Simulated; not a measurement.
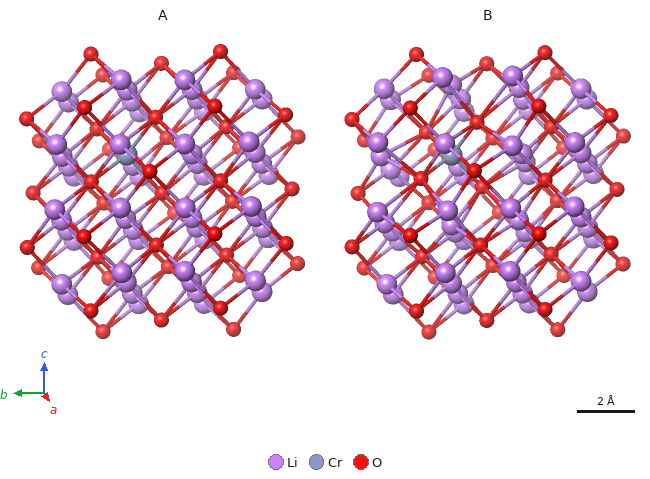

Two geometries of a defect cell of composition Li$_{63}$CrO$_{32}$ (cell charge +4), drawn at one scale. One is the start of a relaxation, the other its converged end. Style: ball-and-stick. Shown: the atoms within 5.8 Å of the atom that moves most (axes of the cell of the calculation (origin shifted)), from a free direction.

These are results of DFT, PBEsol, PAW, plane waves, not measurements. Set-up: plane-wave cutoff 420 eV; k-point mesh 1 × 1 × 1; mesh shifted by (0.25, 0.25, 0.25); collinear spin; atoms relaxed in a fixed cell; force threshold 0.03 eV/Å; at most 80 steps.

> Which geometry has the lower energy?

Structure B is the relaxed one. The largest move is that of an O atom, 0.31 Å along [−1 1 1]. Largest moves by element: O 0.31 Å, Li 0.24 Å, Cr 0.01 Å. The cell stays as it was. Some distances before and after: Li–O 1.903 → 2.429 Å, Li–O 1.948 → 2.431 Å, Li–O 1.967 → 2.428 Å, Li–O 2.055 → 2.431 Å. Among the angles between lasting bonds that change: O–Li–O 112.0° → 85.4°, O–Li–O 110.0° → 85.5°, O–Li–O 109.1° → 85.4°. The energy falls by 4.603 eV per cell of the calculation in 6 geometry steps. The largest force component goes from 2.1 to 0.0065 eV/Å. Cost: 6.8 s on 1 × NVIDIA GB200 with 8 threads of Arm Neoverse-V2, peak memory 1.9 GiB.

Limits of the set-up: the cell is charged, on a uniform background, and energies carry no finite-size correction.
